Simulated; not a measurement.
# Gap against strain: (9,0) GaN nanotube

Set-up. Plane waves with PAW datasets, PBE, Fermi-Dirac smearing of 0.05 eV, no spin-orbit coupling. The period is scaled from its relaxed value of 5.536 Å and the atoms relax, within the symmetry of the start, at each strain ε (in %); gaps, in eV, are read on a band path.

```
period (Å)  energy (eV a cell)  place of the conduction minimum (Γ = 0, Z = 1)   ε    gap
     5.314              +0.795                                            0.00  −4  2.024
     5.425              +0.201                                            0.00  −2  2.031
     5.536               0.000                                            0.00   0  1.954
     5.647              +0.206                                            0.00   2  1.849
     5.757              +0.825                                            0.00   4   1.71
```

One run is withheld: period (Å) = 5.868, with ε = 6. Fit a straight line gap = a + b × ε to the 5 rows shown and predict it.

**Fit.** The means are 0 for ε and 1.913 for gap. The sum of products of deviations is −1.623 and the sum of squares in ε is 40, so b = −1.623 / 40 = −0.04057 and a = 1.913 − (−0.04057) × 0 = 1.913. The residuals' standard deviation, with 3 degrees of freedom, is σ = 0.05.

**Prediction.** gap = 1.913 + (−0.04057) × 6 = 1.67. The run gave 1.545, so the prediction less the run is +0.13. The standard error of a prediction there, σ√(1 + 1/5 + (6 − 0)²/40), is 0.073, and the miss is 1.7 times that, for a point outside the fitted range. With so few rows σ is itself uncertain.

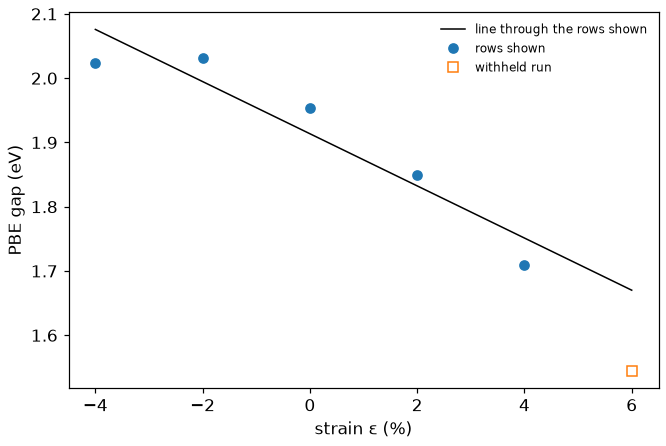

The fitted line, the rows shown and the withheld run.

The gap does not move one way: it turns somewhere between ε = -4 and 0 %, and the true extreme can lie between the rows, beyond the values shown.

Caveats: Kohn-Sham gaps of a wire among periodic images, which in a check on one flat ribbon (7 Å apart) lowered the gap by 0.2 eV and flattened the slope; the slope b × 100 is a mean deformation potential of the gap, in eV per unit strain. Between neighbouring runs it lies between −8.2 and 0.3 eV, so a bend, a kink or scatter between runs makes one line a rough account. The unstrained row comes from a denser mesh than the others, which shifts its energy a little. Series of this kind are told only where this holds: a gap at every strain (compound wires with polar facets were set aside first). 88 of 101 did.

Wall times in the study that this comes from, which may hold more runs than are used here (PBE, GaN, 36 atoms, cutoff 420 eV), all on 4 threads of Arm Neoverse V1, shared host:

| run | k-mesh | runs | wall time |
| --- | --- | --- | --- |
| cell relaxation | 1×1×15 | 1 | 6.8 min |
| SCF, bands and DOS | 1×1×15 | 1 | 17 min |
| relaxation of atoms and bands | 1×1×12 | 2 | 19 min each |
| relaxation of atoms and bands | 1×1×11 | 3 | 18 to 20 min each |

[Logs are printed without paths, hosts, clocks, repeated set-up lines and the standing remarks that a program may print on its own settings, such as how far it seeks lower states.]
